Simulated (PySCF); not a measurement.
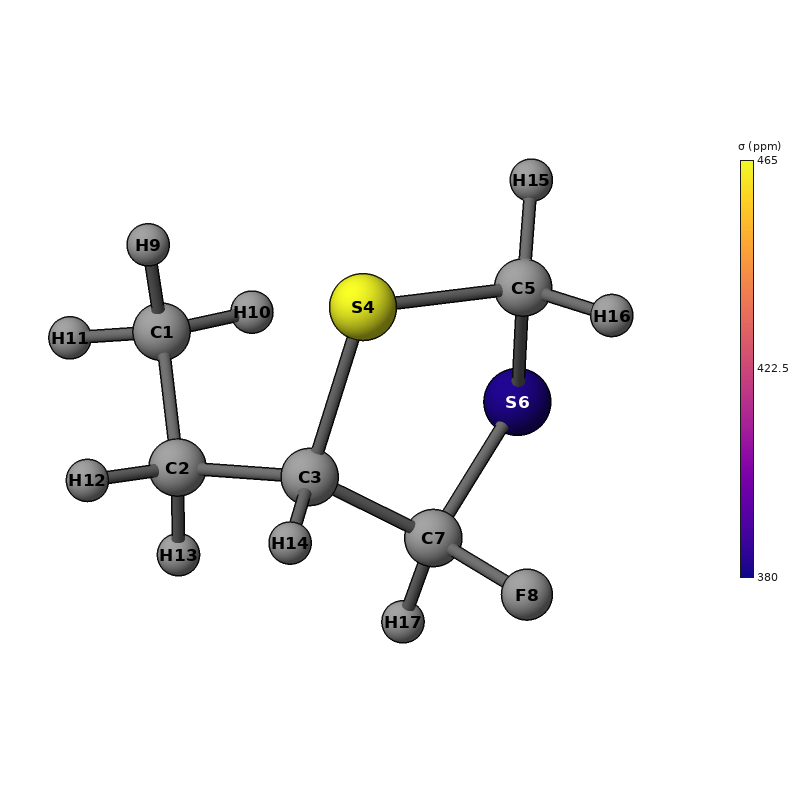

Atoms are coloured by their isotropic NMR shieldings (S only, the others grey). Geometry: an image of a reaction path computed with GFN2-xTB, not a minimum. Level of theory: GIAO PBE0/pcSseg-1 NMR shielding, non-relativistic, gas phase (PySCF 2.14.0).

Give the isotropic NMR shieldings of the S atoms atom by atom.

```tsv
atom	σ (ppm)
S4	464.1
S6	382.6
```

Timing: the PBE0/pcSseg-1 NMR shielding run behind this (17 atoms in its input) took 30 s on one thread of Arm Neoverse V2, with a peak memory of 0.94 GiB. The host was shared with other jobs.
